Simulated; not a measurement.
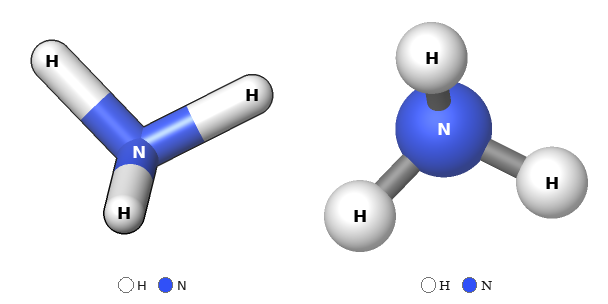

The same structure drawn twice, from different directions.

The computed structure is the end point of a PBE0-D4/def2-TZVP optimisation.

Question: Give the formula.

Answer: NH₃, 4 atoms: 1 nitrogen and 3 hydrogen.

Question: How many atoms are distinct by symmetry?

Answer: 2: 3 H, 1 N.

Question: How many bonds of each kind are drawn?

Answer: 3 N–H. Sticks follow a distance rule.

Question: What is the point group of this geometry?

Answer: C3v.

Cost: the PBE0-D4/def2-TZVP relaxation behind this (4 atoms in its input) took 0.6 s of wall time on 8 threads of Arm Neoverse V2. The host was shared with other jobs. The program was a development build.
